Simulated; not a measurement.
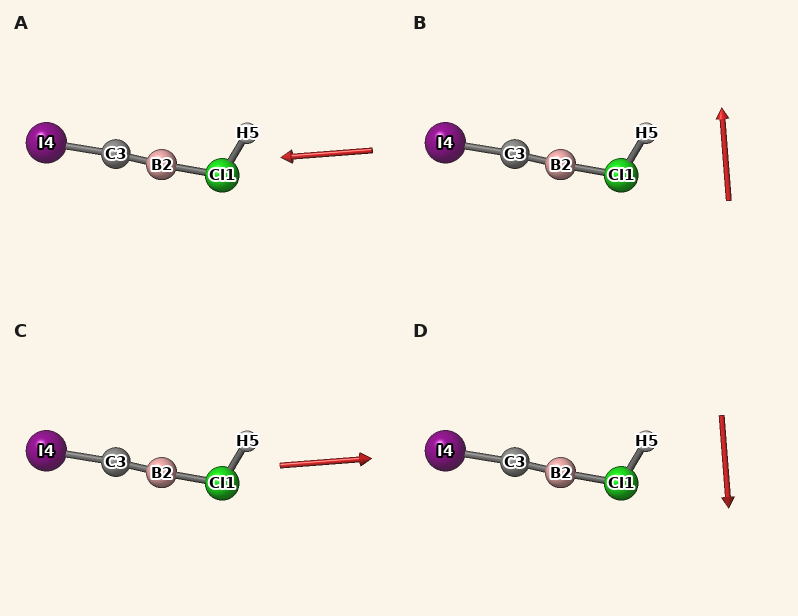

The same molecule four times, each with an arrow. The geometry was computed by an optimisation with PBE-D4/def2-SVP. No frequency run is at hand to confirm it as a minimum. Method: RKS PBE-D4/def2-SVP, core potentials on I.

Which arrow points along the dipole moment, from the negative to the positive end?

Answer. C. The dipole moment is 4.38 D; it points from the side of I4 to the side of H5 (the outermost atoms at the two ends).

The run behind this (5 atoms in its input) needed 29 s of wall time on 2 threads of Arm Neoverse V1. The host was shared, so the time is rough. The program was a development build.
